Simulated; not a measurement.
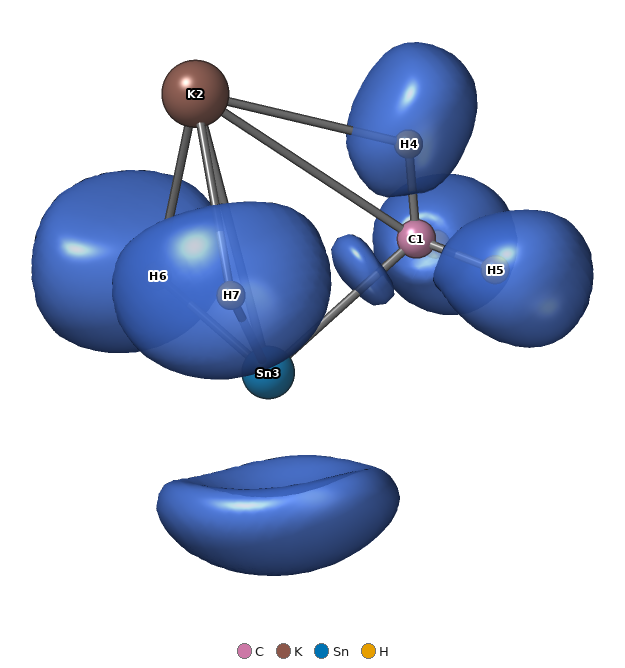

*CH5KSn. Isosurface of the electron localisation function at 0.85 (blue), seen at a tilt. Only the valence region is drawn (cores and ρ < 0.01 e/Å³ removed).*

Geometry: B3LYP-D3(BJ)/def2-SVP; core potentials replace the inner electrons of Sn.

Method: isolated molecule in a Gaussian basis; Kohn-Sham density functional theory, functional PBE0.

```xyz
8

C    -0.7656    0.2863    0.8540
K     1.5353   -1.5928   -0.2776
Sn   -0.6898    0.5938   -1.4401
H    -0.0196   -0.3295    1.3975
H    -0.7144    1.2882    1.3108
H    -0.5261   -1.2469   -1.7160
H     1.1767    0.6558   -1.4128
H    -1.7542   -0.1362    1.0988
```

### Identify the bonds, lone pairs and shells in this picture.

The ELF exceeds this value in five regions around hydrogen nuclei, one lobe of the valence shell of C pointing towards Sn (polar bonds) and one lobe on Sn, pointing away from the bonds (lone pairs).

Values along some short contacts:
C–Sn (2.32 Å): the ELF peaks at about 0.95 in the valence shell of C, 0.8 Å from its nucleus, and drops to about 0.20 between the two atoms. C–K (3.18 Å): the ELF is about 0.05 at the midpoint.

Cost: the run behind this (8 atoms in its input) took 4.8 s on 2 threads of Arm Neoverse V2. Launch command: `dft run input.yaml --threads 2 --pin off --max-ram 4350MiB --events-out events.jsonl --progress --plain --runs-dir runs`. The host was shared, and the program was a development build.
